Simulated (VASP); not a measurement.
Molecular dynamics of GaF (part 1 of 5)

System: GaF (R-3m, 4 atoms in the cell).
Method: Kohn-Sham DFT of a periodic cell, PBE, VASP PAW PBE potentials, recommended, no spin polarisation (VASP 6.6.1).

The structure was built on a prototype by a generator; it need not be a known phase.

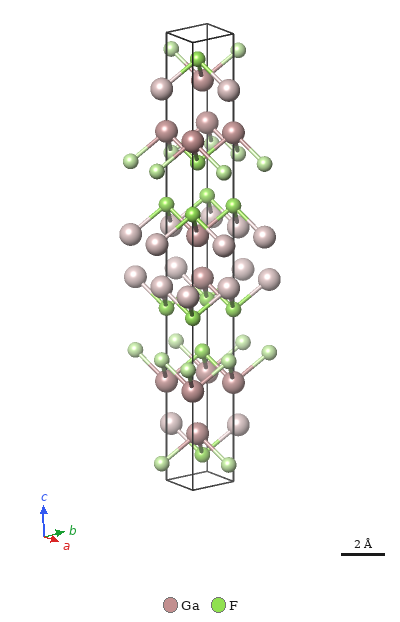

The structure as given in the input (ball-and-stick view of the cell 3 times as large as that of the calculation, set on its symmetry axes, seen slightly off an axis; neighbours outside the cell are drawn fainter). Near neighbours in the crystal (not all of them lie inside the picture): Ga has 3 F at 2.25 Å; F has 3 Ga at 2.25 Å.

**INCAR**
```
ALGO = Normal ; EDIFF = 1E-5
ENCUT = 520 ; GGA = PE
IBRION = 0 ; ISIF = 2
ISMEAR = -1 ; ISYM = 0
LANGEVIN_GAMMA = 10 10 ; LASPH = True
LCHARG = True ; LREAL = False
LWAVE = False ; MDALGO = 3
NELM = 80 ; NELMIN = 4
NSW = 40 ; POTIM = 0.5
PREC = Accurate ; RANDOM_SEED = 81291 0 0
SIGMA = 0.1 ; TEBEG = 1200.0
TEEND = 1200.0
```

**KPOINTS**
```
k-points
0
Gamma
  5 5 2
```

**POSCAR**
```
GaF
1.0
    3.1749033600      0.0000002900      0.0000000700
   -1.5874519300      2.7495468200      0.0000000300
   -1.5874519300      0.9165153400      7.1186249800
Ga F
2 2
Direct
    0.2210100000      0.7789900000      0.6630300000
    0.7789900000      0.2210100000      0.3369700000
    0.3843000000      0.6157000000      0.1529000000
    0.6157000000      0.3843000000      0.8471000000
```

Machine: 1 thread of Intel Xeon (Granite Rapids), 176 GiB of memory available, shared host.

Command:
```bash
cat potpaw_PBE.64/Ga_d/POTCAR potpaw_PBE.64/F/POTCAR > POTCAR
mpirun -np 1 vasp_std > vasp.out
```

**OSZICAR**
```
N       E                     dE             d eps       ncg     rms          rms(c)
DAV:   1     0.388392587339E+03    0.38839E+03   -0.21176E+04  1304   0.286E+03
DAV:   2     0.326025350764E+02   -0.35579E+03   -0.34706E+03  1464   0.591E+02
DAV:   3    -0.151282739390E+02   -0.47731E+02   -0.47410E+02  1448   0.172E+02
DAV:   4    -0.167294125195E+02   -0.16011E+01   -0.16003E+01  1728   0.355E+01
DAV:   5    -0.167512003098E+02   -0.21788E-01   -0.21784E-01  1456   0.360E+00    0.737E+00
DAV:   6    -0.151552604263E+02    0.15959E+01   -0.94162E+00  1744   0.260E+01    0.314E+00
DAV:   7    -0.150911063131E+02    0.64154E-01   -0.71193E-01  1392   0.595E+00    0.154E+00
DAV:   8    -0.150637546684E+02    0.27352E-01   -0.20458E-01  1616   0.327E+00    0.475E-01
DAV:   9    -0.150603532289E+02    0.34014E-02   -0.30626E-02  1848   0.126E+00    0.112E-01
DAV:  10    -0.150607435476E+02   -0.39032E-03   -0.25103E-03  1400   0.456E-01    0.477E-02
DAV:  11    -0.150607900958E+02   -0.46548E-04   -0.45993E-04  1864   0.222E-01    0.111E-02
DAV:  12    -0.150607878594E+02    0.22364E-05   -0.61679E-05  1160   0.106E-01
      1 T=  1223. E= -.14428495E+02 F= -.15060788E+02 E0= -.15059053E+02  EK= 0.63229E+00 SP= 0.00E+00 SK= 0.00E+00
       N       E                     dE             d eps       ncg     rms          rms(c)
DAV:   1    -0.150566532782E+02    0.41368E-02   -0.74129E-01  1248   0.640E+00    0.989E-02
DAV:   2    -0.150585607701E+02   -0.19075E-02   -0.19749E-02  1264   0.113E+00    0.469E-02
DAV:   3    -0.150585760558E+02   -0.15286E-04   -0.46127E-04  1680   0.313E-01    0.349E-02
DAV:   4    -0.150585592045E+02    0.16851E-04   -0.77494E-05  1464   0.386E-01    0.130E-02
DAV:   5    -0.150585576922E+02    0.15123E-05   -0.23143E-05  1008   0.693E-02
      2 T=  1244. E= -.14415122E+02 F= -.15058558E+02 E0= -.15056813E+02  EK= 0.64344E+00 SP= 0.00E+00 SK= 0.00E+00
       N       E                     dE             d eps       ncg     rms          rms(c)
DAV:   1    -0.150567662056E+02    0.17930E-02   -0.57222E-03  1744   0.136E+00    0.200E-02
DAV:   2    -0.150568695315E+02   -0.10333E-03   -0.10945E-03  1248   0.294E-01    0.123E-02
DAV:   3    -0.150568692056E+02    0.32592E-06   -0.24320E-05   920   0.579E-02    0.704E-03
DAV:   4    -0.150568687751E+02    0.43043E-06   -0.45068E-06   680   0.395E-02
      3 T=  1212. E= -.14430292E+02 F= -.15056869E+02 E0= -.15055117E+02  EK= 0.62658E+00 SP= 0.00E+00 SK= 0.00E+00
       N       E                     dE             d eps       ncg     rms          rms(c)
DAV:   1    -0.150551446592E+02    0.17245E-02   -0.10879E-02  1440   0.147E+00    0.279E-02
DAV:   2    -0.150553876227E+02   -0.24296E-03   -0.25271E-03  1248   0.366E-01    0.170E-02
DAV:   3    -0.150553873319E+02    0.29080E-06   -0.41203E-05  1408   0.600E-02    0.113E-02
DAV:   4    -0.150553861530E+02    0.11789E-05   -0.38562E-06   664   0.280E-02
      4 T=  1124. E= -.14474456E+02 F= -.15055386E+02 E0= -.15053628E+02  EK= 0.58093E+00 SP= 0.00E+00 SK= 0.00E+00
       N       E                     dE             d eps       ncg     rms          rms(c)
DAV:   1    -0.150538903204E+02    0.14970E-02   -0.41654E-03  1896   0.120E+00    0.137E-02
DAV:   2    -0.150539552527E+02   -0.64932E-04   -0.68919E-04  1248   0.199E-01    0.104E-02
DAV:   3    -0.150539546362E+02    0.61644E-06   -0.92406E-06   664   0.404E-02    0.701E-03
DAV:   4    -0.150539540497E+02    0.58658E-06   -0.27343E-06   624   0.458E-02
      5 T=  1101. E= -.14484619E+02 F= -.15053954E+02 E0= -.15052190E+02  EK= 0.56933E+00 SP= 0.00E+00 SK= 0.00E+00
       N       E                     dE             d eps       ncg     rms          rms(c)
DAV:   1    -0.150532441253E+02    0.71051E-03   -0.14009E-02  1344   0.156E+00    0.299E-02
DAV:   2    -0.150535358013E+02   -0.29168E-03   -0.30285E-03  1248   0.424E-01    0.253E-02
DAV:   3    -0.150535325476E+02    0.32537E-05   -0.52807E-05  1584   0.681E-02    0.168E-02
DAV:   4    -0.150535300911E+02    0.24565E-05   -0.60022E-06   688   0.352E-02
      6 T=  1132. E= -.14468271E+02 F= -.15053530E+02 E0= -.15051763E+02  EK= 0.58526E+00 SP= 0.00E+00 SK= 0.00E+00
       N       E                     dE             d eps       ncg     rms          rms(c)
DAV:   1    -0.150536460998E+02   -0.11355E-03   -0.12101E-02  1568   0.137E+00    0.250E-02
DAV:   2    -0.150538822832E+02   -0.23618E-03   -0.24352E-03  1248   0.352E-01    0.154E-02
DAV:   3    -0.150538825070E+02   -0.22384E-06   -0.36388E-05  1272   0.725E-02    0.105E-02
DAV:   4    -0.150538814333E+02    0.10737E-05   -0.35502E-06   656   0.273E-02
      7 T=  1146. E= -.14461200E+02 F= -.15053881E+02 E0= -.15052113E+02  EK= 0.59268E+00 SP= 0.00E+00 SK= 0.00E+00
       N       E                     dE             d eps       ncg     rms          rms(c)
DAV:   1    -0.150547193317E+02   -0.83682E-03   -0.70054E-03  1376   0.133E+00    0.202E-02
DAV:   2    -0.150548558417E+02   -0.13651E-03   -0.14289E-03  1248   0.303E-01    0.110E-02
DAV:   3    -0.150548564541E+02   -0.61243E-06   -0.26411E-05  1200   0.579E-02    0.788E-03
DAV:   4    -0.150548556926E+02    0.76157E-06   -0.32441E-06   632   0.470E-02
      8 T=  1236. E= -.14415684E+02 F= -.15054856E+02 E0= -.15053089E+02  EK= 0.63917E+00 SP= 0.00E+00 SK= 0.00E+00
       N       E                     dE             d eps       ncg     rms          rms(c)
DAV:   1    -0.150561408828E+02   -0.12844E-02   -0.57737E-03  1744   0.126E+00    0.176E-02
DAV:   2    -0.150562574740E+02   -0.11659E-03   -0.12084E-03  1248   0.246E-01    0.913E-03
DAV:   3    -0.150562571405E+02    0.33347E-06   -0.13254E-05   752   0.379E-02    0.600E-03
DAV:   4    -0.150562566972E+02    0.44326E-06   -0.27248E-06   624   0.231E-02
      9 T=  1269. E= -.14399994E+02 F= -.15056257E+02 E0= -.15054491E+02  EK= 0.65626E+00 SP= 0.00E+00 SK= 0.00E+00
       N       E                     dE             d eps       ncg     rms          rms(c)
DAV:   1    -0.150586521421E+02   -0.23950E-02   -0.62408E-03  1656   0.126E+00    0.157E-02
DAV:   2    -0.150587770393E+02   -0.12490E-03   -0.12866E-03  1248   0.271E-01    0.108E-02
DAV:   3    -0.150587769008E+02    0.13844E-06   -0.18192E-05  1104   0.520E-02    0.824E-03
DAV:   4    -0.150587756044E+02    0.12965E-05   -0.32358E-06   656   0.485E-02
     10 T=  1274. E= -.14400137E+02 F= -.15058776E+02 E0= -.15057013E+02  EK= 0.65864E+00 SP= 0.00E+00 SK= 0.00E+00
       N       E                     dE             d eps       ncg     rms          rms(c)
DAV:   1    -0.150617426949E+02   -0.29658E-02   -0.81634E-03  1504   0.138E+00    0.220E-02
DAV:   2    -0.150618858046E+02   -0.14311E-03   -0.15053E-03  1248   0.306E-01    0.129E-02
DAV:   3    -0.150618853996E+02    0.40499E-06   -0.29185E-05  1224   0.690E-02    0.812E-03
DAV:   4    -0.150618847870E+02    0.61261E-06   -0.34416E-06   648   0.434E-02
     11 T=  1285. E= -.14397254E+02 F= -.15061885E+02 E0= -.15060127E+02  EK= 0.66463E+00 SP= 0.00E+00 SK= 0.00E+00
       N       E                     dE             d eps       ncg     rms          rms(c)
DAV:   1    -0.150640723397E+02   -0.21869E-02   -0.58647E-03  1656   0.127E+00    0.181E-02
DAV:   2    -0.150641757524E+02   -0.10341E-03   -0.10976E-03  1248   0.243E-01    0.916E-03
DAV:   3    -0.150641756357E+02    0.11672E-06   -0.11112E-05   728   0.392E-02    0.599E-03
DAV:   4    -0.150641753041E+02    0.33163E-06   -0.27943E-06   624   0.250E-02
     12 T=  1274. E= -.14405658E+02 F= -.15064175E+02 E0= -.15062421E+02  EK= 0.65852E+00 SP= 0.00E+00 SK= 0.00E+00
       N       E                     dE             d eps       ncg     rms          rms(c)
DAV:   1    -0.150659350695E+02   -0.17594E-02   -0.79458E-03  1360   0.129E+00    0.193E-02
DAV:   2    -0.150660670863E+02   -0.13202E-03   -0.13781E-03  1248   0.284E-01    0.104E-02
DAV:   3    -0.150660674634E+02   -0.37704E-06   -0.21645E-05  1104   0.705E-02    0.744E-03
DAV:   4    -0.150660665754E+02    0.88796E-06   -0.40458E-06   640   0.423E-02
     13 T=  1237. E= -.14426693E+02 F= -.15066067E+02 E0= -.15064314E+02  EK= 0.63937E+00 SP= 0.00E+00 SK= 0.00E+00
       N       E                     dE             d eps       ncg     rms          rms(c)
DAV:   1    -0.150674116499E+02   -0.13442E-02   -0.52893E-03  1896   0.124E+00    0.150E-02
DAV:   2    -0.150674904867E+02   -0.78837E-04   -0.82936E-04  1248   0.215E-01    0.845E-03
DAV:   3    -0.150674902109E+02    0.27587E-06   -0.92862E-06   768   0.502E-02    0.557E-03
DAV:   4    -0.150674899411E+02    0.26979E-06   -0.22701E-06   648   0.216E-02
     14 T=  1166. E= -.14464852E+02 F= -.15067490E+02 E0= -.15065738E+02  EK= 0.60264E+00 SP= 0.00E+00 SK= 0.00E+00
       N       E                     dE             d eps       ncg     rms          rms(c)
DAV:   1    -0.150694075274E+02   -0.19173E-02   -0.61057E-03  1760   0.120E+00    0.166E-02
DAV:   2    -0.150695077501E+02   -0.10022E-03   -0.10470E-03  1248   0.236E-01    0.959E-03
DAV:   3    -0.150695072809E+02    0.46915E-06   -0.10913E-05   704   0.394E-02    0.671E-03
DAV:   4    -0.150695067744E+02    0.50655E-06   -0.27613E-06   624   0.247E-02
     15 T=  1130. E= -.14485451E+02 F= -.15069507E+02 E0= -.15067758E+02  EK= 0.58406E+00 SP= 0.00E+00 SK= 0.00E+00
       N       E                     dE             d eps       ncg     rms          rms(c)
DAV:   1    -0.150722419120E+02   -0.27346E-02   -0.13352E-02  1344   0.145E+00    0.286E-02
DAV:   2    -0.150724619099E+02   -0.22000E-03   -0.22810E-03  1248   0.344E-01    0.151E-02
DAV:   3    -0.150724619326E+02   -0.22744E-07   -0.37180E-05  1624   0.596E-02    0.113E-02
DAV:   4    -0.150724601019E+02    0.18307E-05   -0.25003E-06   688   0.289E-02
     16 T=  1130. E= -.14488236E+02 F= -.15072460E+02 E0= -.15070717E+02  EK= 0.58422E+00 SP= 0.00E+00 SK= 0.00E+00
       N       E                     dE             d eps       ncg     rms          rms(c)
DAV:   1    -0.150754176687E+02   -0.29557E-02   -0.64001E-03  1768   0.119E+00    0.200E-02
DAV:   2    -0.150755738732E+02   -0.15620E-03   -0.16194E-03  1248   0.278E-01    0.114E-02
DAV:   3    -0.150755736098E+02    0.26344E-06   -0.19439E-05  1080   0.464E-02    0.733E-03
DAV:   4    -0.150755729801E+02    0.62975E-06   -0.24430E-06   656   0.219E-02
     17 T=  1118. E= -.14497645E+02 F= -.15075573E+02 E0= -.15073838E+02  EK= 0.57793E+00 SP= 0.00E+00 SK= 0.00E+00
       N       E                     dE             d eps       ncg     rms          rms(c)
DAV:   1    -0.150779237227E+02   -0.23501E-02   -0.10731E-02  1432   0.122E+00    0.241E-02
DAV:   2    -0.150781391503E+02   -0.21543E-03   -0.22106E-03  1248   0.325E-01    0.134E-02
DAV:   3    -0.150781400113E+02   -0.86097E-06   -0.30797E-05  1328   0.628E-02    0.101E-02
DAV:   4    -0.150781385447E+02    0.14665E-05   -0.28547E-06   640   0.373E-02
     18 T=  1147. E= -.14484917E+02 F= -.15078139E+02 E0= -.15076414E+02  EK= 0.59322E+00 SP= 0.00E+00 SK= 0.00E+00
       N       E                     dE             d eps       ncg     rms          rms(c)
DAV:   1    -0.150800978753E+02   -0.19579E-02   -0.71631E-03  1376   0.125E+00    0.207E-02
DAV:   2    -0.150802345969E+02   -0.13672E-03   -0.14236E-03  1248   0.269E-01    0.118E-02
DAV:   3    -0.150802342764E+02    0.32053E-06   -0.17865E-05  1056   0.411E-02    0.817E-03
DAV:   4    -0.150802336695E+02    0.60690E-06   -0.20040E-06   640   0.164E-02
     19 T=  1215. E= -.14451908E+02 F= -.15080234E+02 E0= -.15078515E+02  EK= 0.62833E+00 SP= 0.00E+00 SK= 0.00E+00
       N       E                     dE             d eps       ncg     rms          rms(c)
DAV:   1    -0.150828601785E+02   -0.26259E-02   -0.66691E-03  1720   0.124E+00    0.219E-02
DAV:   2    -0.150830044291E+02   -0.14425E-03   -0.15057E-03  1248   0.276E-01    0.116E-02
DAV:   3    -0.150830037352E+02    0.69382E-06   -0.18122E-05  1056   0.525E-02    0.792E-03
DAV:   4    -0.150830030498E+02    0.68548E-06   -0.24900E-06   640   0.225E-02
     20 T=  1263. E= -.14429890E+02 F= -.15083003E+02 E0= -.15081293E+02  EK= 0.65311E+00 SP= 0.00E+00 SK= 0.00E+00
       N       E                     dE             d eps       ncg     rms          rms(c)
DAV:   1    -0.150852902326E+02   -0.22865E-02   -0.48128E-03  2000   0.122E+00    0.144E-02
DAV:   2    -0.150853627175E+02   -0.72485E-04   -0.76940E-04  1248   0.197E-01    0.813E-03
DAV:   3    -0.150853623435E+02    0.37408E-06   -0.64580E-06   832   0.324E-02    0.554E-03
DAV:   4    -0.150853618915E+02    0.45198E-06   -0.24275E-06   640   0.171E-02
     21 T=  1288. E= -.14419360E+02 F= -.15085362E+02 E0= -.15083662E+02  EK= 0.66600E+00 SP= 0.00E+00 SK= 0.00E+00
       N       E                     dE             d eps       ncg     rms          rms(c)
DAV:   1    -0.150876505259E+02   -0.22882E-02   -0.69717E-03  1648   0.127E+00    0.205E-02
DAV:   2    -0.150877969559E+02   -0.14643E-03   -0.15240E-03  1248   0.276E-01    0.105E-02
DAV:   3    -0.150877969656E+02   -0.96779E-08   -0.18341E-05  1008   0.538E-02    0.734E-03
DAV:   4    -0.150877962913E+02    0.67431E-06   -0.30209E-06   640   0.243E-02
     22 T=  1304. E= -.14413443E+02 F= -.15087796E+02 E0= -.15086109E+02  EK= 0.67435E+00 SP= 0.00E+00 SK= 0.00E+00
       N       E                     dE             d eps       ncg     rms          rms(c)
DAV:   1    -0.150890772808E+02   -0.12803E-02   -0.95378E-03  1552   0.133E+00    0.226E-02
DAV:   2    -0.150893151280E+02   -0.23785E-03   -0.24505E-03  1248   0.337E-01    0.138E-02
DAV:   3    -0.150893157592E+02   -0.63119E-06   -0.30112E-05  1328   0.610E-02    0.987E-03
DAV:   4    -0.150893143071E+02    0.14521E-05   -0.31941E-06   656   0.307E-02
     23 T=  1285. E= -.14424676E+02 F= -.15089314E+02 E0= -.15087638E+02  EK= 0.66464E+00 SP= 0.00E+00 SK= 0.00E+00
       N       E                     dE             d eps       ncg     rms          rms(c)
DAV:   1    -0.150900607775E+02   -0.74502E-03   -0.68183E-03  1664   0.121E+00    0.189E-02
DAV:   2    -0.150902649912E+02   -0.20421E-03   -0.21000E-03  1248   0.316E-01    0.150E-02
DAV:   3    -0.150902648126E+02    0.17856E-06   -0.25283E-05  1072   0.545E-02    0.101E-02
DAV:   4    -0.150902640138E+02    0.79885E-06   -0.29191E-06   648   0.246E-02
     24 T=  1242. E= -.14448233E+02 F= -.15090264E+02 E0= -.15088594E+02  EK= 0.64203E+00 SP= 0.00E+00 SK= 0.00E+00
       N       E                     dE             d eps       ncg     rms          rms(c)
DAV:   1    -0.150918208906E+02   -0.15561E-02   -0.54105E-03  1664   0.120E+00    0.180E-02
DAV:   2    -0.150919435593E+02   -0.12267E-03   -0.12840E-03  1248   0.250E-01    0.105E-02
DAV:   3    -0.150919431413E+02    0.41803E-06   -0.13520E-05   864   0.455E-02    0.770E-03
DAV:   4    -0.150919424673E+02    0.67393E-06   -0.30779E-06   640   0.195E-02
     25 T=  1280. E= -.14430346E+02 F= -.15091942E+02 E0= -.15090284E+02  EK= 0.66160E+00 SP= 0.00E+00 SK= 0.00E+00
       N       E                     dE             d eps       ncg     rms          rms(c)
DAV:   1    -0.150933779790E+02   -0.14348E-02   -0.10503E-02  1288   0.125E+00    0.287E-02
DAV:   2    -0.150936334087E+02   -0.25543E-03   -0.26574E-03  1248   0.355E-01    0.113E-02
DAV:   3    -0.150936355490E+02   -0.21404E-05   -0.37557E-05  1408   0.735E-02    0.728E-03
DAV:   4    -0.150936350609E+02    0.48817E-06   -0.34938E-06   680   0.236E-02
     26 T=  1346. E= -.14397612E+02 F= -.15093635E+02 E0= -.15091989E+02  EK= 0.69602E+00 SP= 0.00E+00 SK= 0.00E+00
       N       E                     dE             d eps       ncg     rms          rms(c)
DAV:   1    -0.150951955417E+02   -0.15600E-02   -0.13349E-02  1392   0.149E+00    0.308E-02
DAV:   2    -0.150954466102E+02   -0.25107E-03   -0.26101E-03  1248   0.380E-01    0.158E-02
DAV:   3    -0.150954469004E+02   -0.29024E-06   -0.44562E-05  1648   0.644E-02    0.107E-02
DAV:   4    -0.150954456233E+02    0.12771E-05   -0.30669E-06   696   0.180E-02
     27 T=  1445. E= -.14348366E+02 F= -.15095446E+02 E0= -.15093809E+02  EK= 0.74708E+00 SP= 0.00E+00 SK= 0.00E+00
       N       E                     dE             d eps       ncg     rms          rms(c)
DAV:   1    -0.150973818243E+02   -0.19349E-02   -0.97415E-03  1576   0.142E+00    0.254E-02
DAV:   2    -0.150975769168E+02   -0.19509E-03   -0.20372E-03  1248   0.327E-01    0.145E-02
DAV:   3    -0.150975759643E+02    0.95256E-06   -0.28289E-05  1376   0.650E-02    0.105E-02
DAV:   4    -0.150975746279E+02    0.13363E-05   -0.29628E-06   688   0.237E-02
     28 T=  1566. E= -.14287849E+02 F= -.15097575E+02 E0= -.15095953E+02  EK= 0.80973E+00 SP= 0.00E+00 SK= 0.00E+00
       N       E                     dE             d eps       ncg     rms          rms(c)
DAV:   1    -0.150994020294E+02   -0.18261E-02   -0.46486E-03  1976   0.125E+00    0.169E-02
DAV:   2    -0.150995230783E+02   -0.12105E-03   -0.12550E-03  1248   0.243E-01    0.957E-03
DAV:   3    -0.150995226525E+02    0.42577E-06   -0.10216E-05   784   0.345E-02    0.635E-03
DAV:   4    -0.150995221639E+02    0.48858E-06   -0.25567E-06   648   0.172E-02
     29 T=  1657. E= -.14242675E+02 F= -.15099522E+02 E0= -.15097918E+02  EK= 0.85685E+00 SP= 0.00E+00 SK= 0.00E+00
       N       E                     dE             d eps       ncg     rms          rms(c)
DAV:   1    -0.151007203706E+02   -0.11977E-02   -0.61252E-03  1752   0.144E+00    0.199E-02
DAV:   2    -0.151008464634E+02   -0.12609E-03   -0.13295E-03  1248   0.288E-01    0.138E-02
DAV:   3    -0.151008452206E+02    0.12427E-05   -0.18990E-05  1168   0.670E-02    0.881E-03
DAV:   4    -0.151008447077E+02    0.51286E-06   -0.39256E-06   680   0.203E-02
     30 T=  1739. E= -.14201918E+02 F= -.15100845E+02 E0= -.15099258E+02  EK= 0.89893E+00 SP= 0.00E+00 SK= 0.00E+00
       N       E                     dE             d eps       ncg     rms          rms(c)
DAV:   1    -0.151016064837E+02   -0.76126E-03   -0.45774E-03  1928   0.139E+00    0.116E-02
DAV:   2    -0.151016733978E+02   -0.66914E-04   -0.69628E-04  1248   0.203E-01    0.113E-02
DAV:   3    -0.151016722312E+02    0.11667E-05   -0.63368E-06   704   0.315E-02    0.831E-03
DAV:   4    -0.151016712556E+02    0.97558E-06   -0.34728E-06   656   0.192E-02
```

Timing: the PBE dynamics run behind this (4 atoms in its input) took 4.8 min of wall time on one MPI rank of Intel Xeon 6975P-C (Granite Rapids). The machine was shared with other jobs, which can slow a run.
